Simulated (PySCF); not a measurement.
C₆H₁₀ClFSi

```xyz
19

C     3.4259   -0.2996    0.0471
C     2.1537   -0.3968    0.3774
F     1.7812   -0.2176    1.6688
C     0.9862   -0.6631   -0.5253
C     0.2998    0.6305   -0.8716
Cl    1.0709    1.4903   -2.1771
C    -0.7585    1.1619   -0.2741
C    -1.5224    0.5549    0.8465
Si   -2.9942   -0.4733    0.1815
H     4.1790   -0.0778    0.7814
H     3.7401   -0.4343   -0.9698
H     0.2815   -1.3248   -0.0193
H     1.3411   -1.1425   -1.4372
H    -1.1403    2.1037   -0.6431
H    -0.8835   -0.0688    1.4684
H    -1.9060    1.3521    1.4824
H    -2.4716   -1.5981   -0.5971
H    -3.8269    0.3733   -0.6712
H    -3.7660   -0.9605    1.3249
```

Geometry: GFN2-xTB.

Level of theory: PBE0/pcSseg-1, SCF density, gas phase, non-relativistic in PySCF 2.14.0.

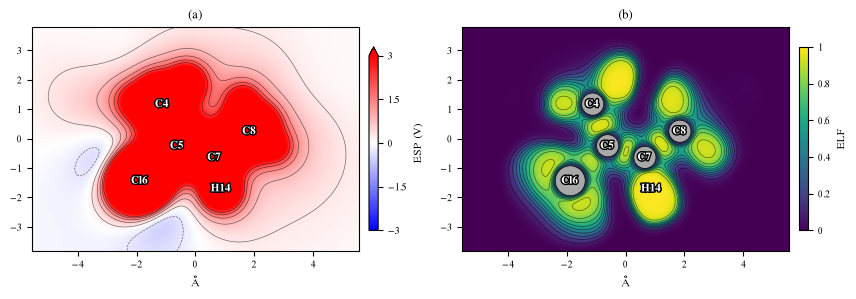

Figure 1. (a) molecular electrostatic potential; (b) ELF on the plane of atoms Cl6, C5 and C7. Grey discs cover the atomic cores in the ELF map.

**Read the bonding off the picture.**

Atoms in the plane: C, Cl and H. C–C (1.33 Å): the ELF peaks at about 0.90 between the atoms; a multiple bond. C–Cl (1.74 Å): the ELF peaks at about 0.90 between the atoms (localised, covalent bonding). C–H (1.08 Å): the ELF climbs to about 1 towards the hydrogen, as it does in any bond to H (an ordinary covalent bond to hydrogen). C–C (1.49 Å): the ELF peaks at about 0.95 between the atoms: localised, covalent bonding. The ELF also peaks beside Cl6, away from the bonds: lone-pair regions. In this plane, outside the dense part of the molecule, the potential is most negative (−0.5 V) near Cl6.

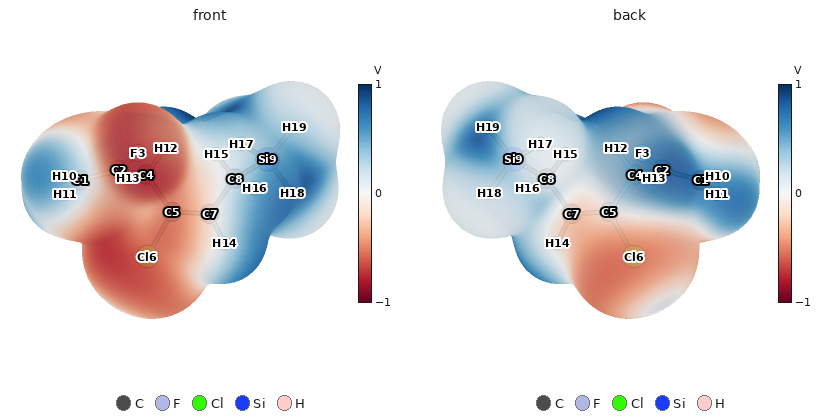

Figure 2. The electrostatic potential painted on the density surface at 0.001 e/bohr³, seen from the front and from behind; the colour scale runs from red (negative) to blue (positive).

**Describe the electrostatic potential map.**

The most negative region (about −0.7 V) lies over C1, F3 and Cl6, the most positive (about +0.9 V) over Si9, H12 and H15.

**How polar is the molecule by this calculation?**

Its dipole moment is 1.16 D.

The PBE0/pcSseg-1 NMR shielding run behind this (19 atoms in its input) took 1.7 min of wall time on one thread of Arm Neoverse N1, with a peak memory of 1 GiB. The host was shared with other jobs, which can slow a run.
